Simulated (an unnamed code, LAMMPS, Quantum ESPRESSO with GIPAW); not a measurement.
# What 29Si NMR sees in a model aluminosilicate glass

The model is an aluminosilicate glass of 45 atoms, Si5Al8Sr5O27, relaxed by DFT.

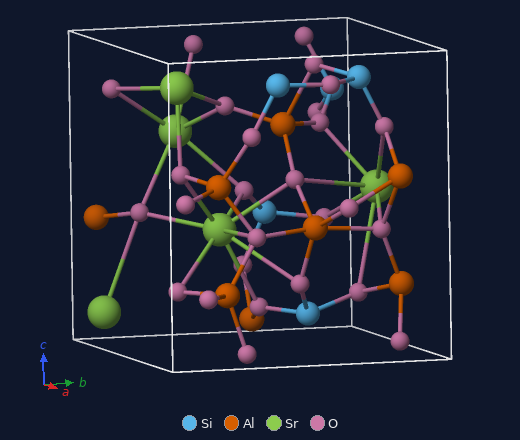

The relaxed model (silicon blue, aluminium orange, strontium green, oxygen pink).

| atom | surroundings | further | mean bond (Å) | bridge angle (°) |
| --- | --- | --- | --- | --- |
| Si1 | Q4 | next 3 Al, 1 Si | 1.634 | 140 |
| Si2 | Q3 | next 3 Al | 1.638 | 153 |
| Si3 | Q3 | next 4 Al (an anion bridges three) | 1.656 | 136 |
| Si4 | Q4 | next 3 Al, 2 Si (an anion bridges three) | 1.643 | 136 |
| Si5 | Q4 | next 4 Al, 1 Si (an anion bridges three) | 1.659 | 125 |

Q: Estimate the NMR parameters of these atoms (PBE; GIPAW shieldings, PAW field gradients).

To turn shieldings into shifts, lines fitted to measured solids are used. 29Si: δ = (307.6 − σ) / 1.246, zero at TMS, fitted to 11 measured sites in Al2Si2O5(OH)4, Al2SiO5, BaSiO3, Li2Si2O5, LiAlSi2O6, Mg3Si4O10(OH)2, Na2Si2O5, SiO2 and SrLi2SiO4 and others, with a scatter of 1.4 ppm (standard error over the points kept). Those crystals were relaxed in atoms and cell by the unnamed code on the PAW set used for this model (soft_1). The σ that goes into the line is σ_iso plus the shape term of a spherical sample, 8.2 ppm here. The silicon line rests on four-coordinate oxides alone.

σ_iso holds no macroscopic shape term. These nuclei have spin ½ and no quadrupolar coupling.

| atom | σ_iso (ppm) | span (ppm) | δ_iso (ppm) |
| --- | --- | --- | --- |
| Si1 | 412.5 | 44.9 | -90.8 |
| Si2 | 414.5 | 66.1 | -92.3 |
| Si3 | 404.3 | 98.1 | -84.2 |
| Si4 | 410.5 | 96.9 | -89.1 |
| Si5 | 401.5 | 67.1 | -81.9 |

The mean 29Si shift doesn't fall clearly at every step from Q3 to Q4 here (+1.0 ppm per bridge), as the usual order would have it; the next neighbours differ from site to site, which moves the shift too. The shares of structural units belong to this one small cell, cooled at 50 K/ps, and are not those of a real glass. The response used a single k-point, (¼, ¼, ¼). In tests on three oxide cells of about 25 atoms that left errors of 1 to 3.5 ppm on Si and Al, under 1 ppm on B, Li and H and 5 to 12 ppm on O (r.m.s., against a shifted 2×2×2 mesh); other nuclei were not tested. Spans missed by up to 10 ppm on Si and Al and by tens of ppm on O, so none are given for anions. The reference line of 29Si has a scatter of 1.4 ppm.

Wall times in the study that this comes from, which may hold more runs than are used here (PBE, Sr5Al8Si5O27, 45 atoms), on shared hosts:

| program | run | k-mesh | cutoff | hardware | wall time |
| --- | --- | --- | --- | --- | --- |
| unnamed code | SCF and fields at the nuclei | 2×2×2 | 420 eV | 4 threads of Arm Neoverse V1 | 34 s |

Each time is that of one step. Some steps read the files of earlier runs, which need not all be listed here.

[Hosts, paths, dates, database ids (printed as entryN), source tags and the programs' standing remarks are cut or masked in the printed files.]

[Where a shifted k mesh is named, it is that of the shielding runs; field gradients and relaxations by the unnamed code can have run on the unshifted mesh.]

[This study's Quantum ESPRESSO runs used a patched development version (8.0dev).]
